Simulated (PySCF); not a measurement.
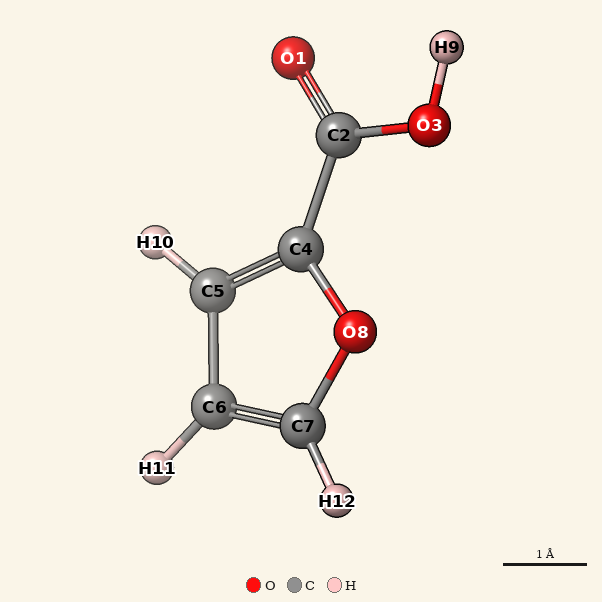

Orthographic view. Depth is shown by fading: the farther an atom, the more it takes the colour of the background. Computed geometry: PBE0-D3(BJ)/def2-SVP optimisation. No frequency run is at hand to confirm it as a minimum.

Write a MOL file (V2000) with the atoms in numerical order, bonds sorted by atom number with the orders drawn, and coordinates in the frame of the picture: x right, y up, z towards the viewer, origin at the mean position.

```
C5H4O3
                    3D

 12 12  0  0  0  0  0  0  0  0999 V2000
   -0.0300    2.6100   -0.3900 O   0  0  0  0  0  0  0  0  0  0  0  0
    0.5300    1.6800    0.1400 C   0  0  0  0  0  0  0  0  0  0  0  0
    1.6200    1.7900    0.8900 O   0  0  0  0  0  0  0  0  0  0  0  0
    0.0700    0.2900    0.0100 C   0  0  0  0  0  0  0  0  0  0  0  0
   -1.0000   -0.2100   -0.6900 C   0  0  0  0  0  0  0  0  0  0  0  0
   -0.9800   -1.6100   -0.4700 C   0  0  0  0  0  0  0  0  0  0  0  0
    0.0900   -1.8500    0.3400 C   0  0  0  0  0  0  0  0  0  0  0  0
    0.7300   -0.7100    0.6300 O   0  0  0  0  0  0  0  0  0  0  0  0
    1.8400    2.7400    0.9100 H   0  0  0  0  0  0  0  0  0  0  0  0
   -1.7000    0.3800   -1.2900 H   0  0  0  0  0  0  0  0  0  0  0  0
   -1.6800   -2.3600   -0.8600 H   0  0  0  0  0  0  0  0  0  0  0  0
    0.5000   -2.7500    0.7800 H   0  0  0  0  0  0  0  0  0  0  0  0
  1  2  2  0
  2  3  1  0
  2  4  1  0
  3  9  1  0
  4  5  2  0
  4  8  1  0
  5  6  1  0
  5 10  1  0
  6  7  2  0
  6 11  1  0
  7  8  1  0
  7 12  1  0
M  END
```

Timing: the PBE0-D3(BJ)/def2-SVP geometry optimisation behind this (12 atoms in its input) took 70 s of wall time on one thread (processor not recorded).
